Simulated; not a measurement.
System: the neutral lawrencium atom, configuration [Rn] 5f14 7s1 7p2 (high spin). Computed with the in-house radial solver: scalar-relativistic Kohn-Sham, BLYP, spin-polarised, spherical densities, finite nucleus.

```
Z 103
configuration [Rn] 5f14 7s1 7p2
relativity scalar-relativistic
functional b88,lyp
spin polarised
nucleus finite rms 5.9465 fm
c 137.035999084
```

Wanted: the radial spin density.

The curve integrates to 3 unpaired electrons, held by 7s (+1) and 7p (+2). Its largest value, 0.830 electrons/bohr, lies near r = 3.5 bohr. Regions of the opposite sign are negligible.

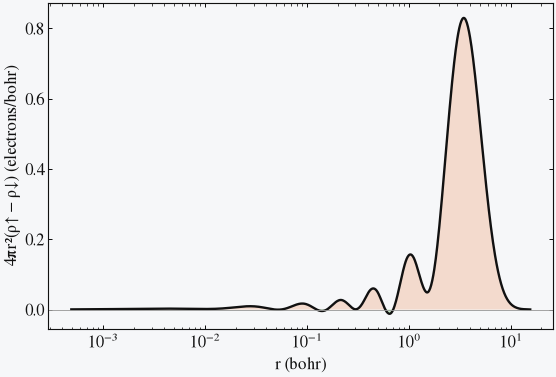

Cost: the run behind this took 0.51 s of wall time on one thread (processor not recorded).
